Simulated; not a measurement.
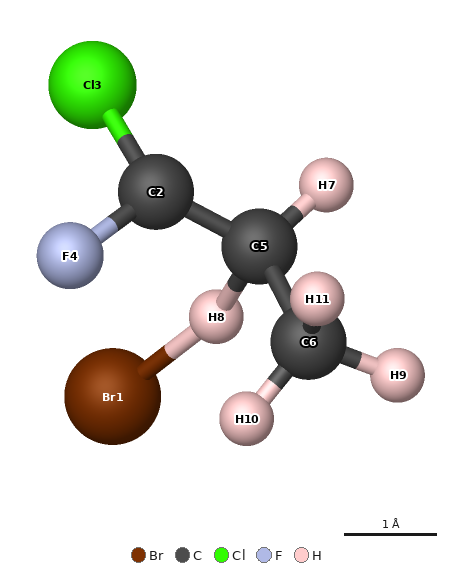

Starting structure of C3H5BrClF (started from a transition state, displaced along its imaginary mode). Style: ball-and-stick. Shown from a free direction.

Method: RKS PBE0-D4/def2-TZVP.

Input file:
```yaml
crystal:
  periodic: [false, false, false]
  atoms:
    - {symbol: Br, position_ang: [0.598583, -2.755296, -0.362142]}
    - {symbol: C, position_ang: [-0.152855, 0.334429, -1.226943]}
    - {symbol: Cl, position_ang: [0.667329, 0.127106, -2.678343]}
    - {symbol: F, position_ang: [-1.387845, -0.163485, -1.312997]}
    - {symbol: C, position_ang: [0.419861, 0.343764, -0.047098]}
    - {symbol: C, position_ang: [-0.419583, 0.540678, 1.201778]}
    - {symbol: H, position_ang: [1.414510, 0.823580, -0.065622]}
    - {symbol: H, position_ang: [0.774580, -1.072072, -0.021216]}
    - {symbol: H, position_ang: [0.186840, 0.593571, 2.102556]}
    - {symbol: H, position_ang: [-1.146007, -0.260922, 1.318106]}
    - {symbol: H, position_ang: [-0.955316, 1.488546, 1.091921]}
basis:
  gaussian: {orbitals: def2-TZVP}
hamiltonian: {xc: pbe0, dispersion: d4}
relax: {f_tol: 0.005, max_steps: 200}
```

Q: What does the optimiser find from here?

A: The largest move after the best rigid fit is that of Br1, 0.90 Å. By element the largest moves are Br 0.90 Å, H 0.73 Å, C 0.30 Å, Cl 0.23 Å, F 0.23 Å. Near-neighbour distances that change, for instance: C5–H8 1.460 → 2.255 Å, Br1–H8 1.726 → 1.435 Å, C5–C6 1.518 → 1.489 Å, C2–Cl3 1.680 → 1.707 Å. Among the angles between lasting bonds that change: F4–C2–C5 117.7° → 122.8°, C2–C5–C6 120.0° → 124.3°, C2–C5–H7 112.4° → 116.4°. After 23 accepted moves (24 points after the start) the energy has fallen by 1.017 eV. Largest force component: 2.8 eV/Å at the start, 0.0039 eV/Å at the end. The line search rejected the trial step at point 14 of the run, counted from 0.

Step by step:

| step | E − E(0), eV | largest force component, eV/Å | note |
| --- | --- | --- | --- |
| 0 | 0.0000 | 2.7640 |  |
| 1 | -0.4714 | 1.4630 |  |
| 2 | -0.7270 | 1.3040 |  |
| 3 | -0.9028 | 1.3990 |  |
| 4 | -0.9515 | 1.1690 |  |
| 5 | -0.9673 | 0.6080 |  |
| 6 | -0.9743 | 0.2734 |  |
| 7 | -0.9776 | 0.1834 |  |
| 8 | -0.9805 | 0.0735 |  |
| 9 | -0.9832 | 0.0335 |  |
| 10 | -0.9858 | 0.4119 |  |
| 11 | -0.9967 | 0.1659 |  |
| 12 | -1.0053 | 0.0953 |  |
| 13 | -1.0055 | 0.0945 |  |
| 14 | -1.0005 | 0.5334 | rejected |
| 15 | -1.0105 | 0.1007 |  |
| 16 | -1.0119 | 0.2405 |  |
| 17 | -1.0148 | 0.0985 |  |
| 18 | -1.0152 | 0.1080 |  |
| 19 | -1.0164 | 0.0204 |  |
| 20 | -1.0167 | 0.0310 |  |
| 21 | -1.0169 | 0.0313 |  |
| 22 | -1.0170 | 0.0180 |  |
| 23 | -1.0171 | 0.0038 |  |
| 24 | -1.0171 | 0.0039 |  |

Final geometry:

```xyz
11

Br    1.2424   -2.8980    0.2473
C    -0.2647    0.2994   -1.2976
Cl    0.5616    0.2959   -2.7907
F    -1.5372   -0.0436   -1.4326
C     0.2774    0.5995   -0.1249
C    -0.4660    0.6092    1.1656
H     1.3239    0.8791   -0.1352
H     0.8143   -1.5901   -0.1606
H     0.0059   -0.0633    1.8874
H    -1.5026    0.3011    1.0373
H    -0.4551    1.6108    1.6040
```

After the run, drawn alike:

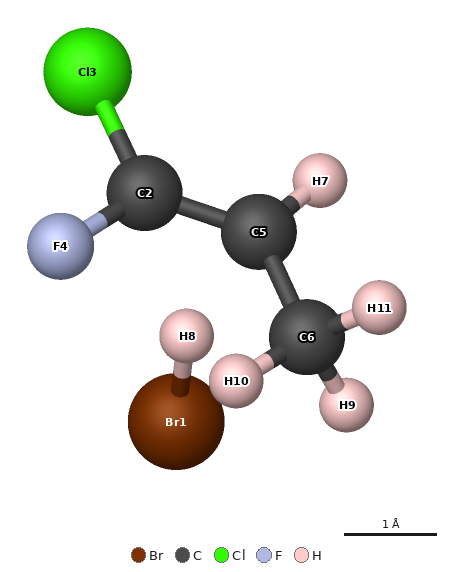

The PBE0-D4/def2-TZVP run behind this (11 atoms in its input) took 73 s of wall time on one NVIDIA H100 GPU, with 2 threads (processor not recorded). The GPU was shared with other jobs. The program was a development build.
